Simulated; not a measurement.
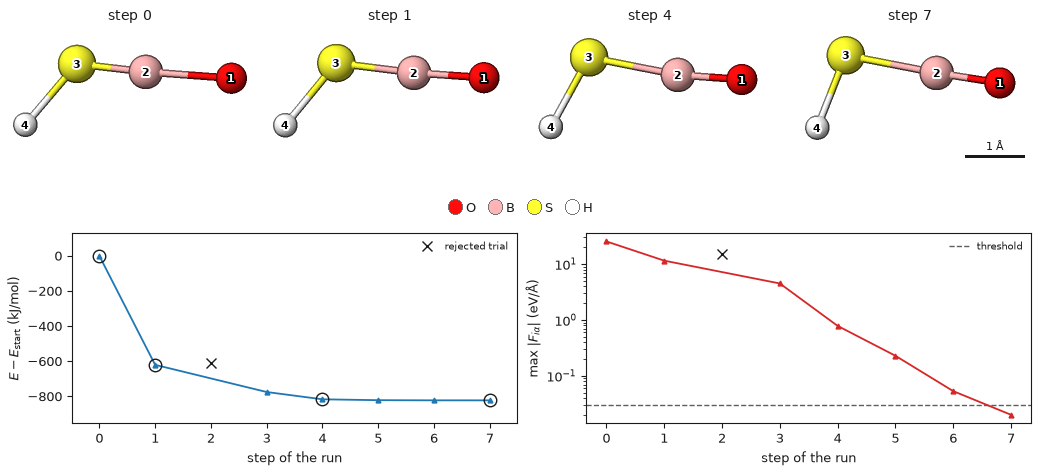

Frames of a relaxation of BHSO, marked on the history of the run. The picture is a ball-and-stick view, seen at a tilt.

All numbers below come from RKS PBE-D4/def2-SVP.

Input file:
```yaml
crystal:
  periodic: [false, false, false]
  atoms:
    - {symbol: O, position_ang: [1.345884, -1.115897, 0.969835]}
    - {symbol: B, position_ang: [0.356311, -0.198830, 0.077999]}
    - {symbol: S, position_ang: [-0.410644, 0.549075, -0.681947]}
    - {symbol: H, position_ang: [-1.657785, 0.855693, -0.234485]}
basis:
  gaussian: {orbitals: def2-SVP}
hamiltonian: {xc: pbe, dispersion: d4}
relax: {f_tol: 0.03, max_steps: 250}
```

Launched with:
```bash
dft run in.yaml --threads 2 --pin off --events-out ev --progress --plain --max-ram 4352MiB
```

> What happens along the run?

S3 moves most after the best rigid fit: 0.28 Å. By element the largest moves are S 0.28 Å, H 0.24 Å, O 0.22 Å, B 0.21 Å. Among the contacts that change: B2–S3 1.313 → 1.776 Å, O1–B2 1.617 → 1.220 Å, S3–H4 1.360 → 1.365 Å. Bond angles that change, for instance: B2–S3–H4 118.3° → 92.4°. After 6 accepted moves (7 points after the start) the energy has fallen by 822.5 kJ/mol. The largest force component goes from 26 to 0.02 eV/Å. The line search rejected the trial step at point 2 of the run, counted from 0. The run took 5 s on 2 threads of Arm Neoverse V1, with other jobs on the host. From step 0 to 1: B2 moves most (0.16 Å), energy −620.3 kJ/mol. From step 1 to 4: S3 moves most (0.19 Å), energy −196.3 kJ/mol. From step 4 to 7: H4 moves most (0.12 Å), energy −5.92 kJ/mol.

| step | E − E(0), kJ/mol | largest force component, eV/Å | note |
| --- | --- | --- | --- |
| 0 | 0.00 | 25.5020 |  |
| 1 | -620.28 | 11.5508 |  |
| 2 | -611.02 | 15.3065 | rejected |
| 3 | -775.02 | 4.5116 |  |
| 4 | -816.53 | 0.7862 |  |
| 5 | -821.48 | 0.2296 |  |
| 6 | -822.40 | 0.0535 |  |
| 7 | -822.46 | 0.0202 |  |
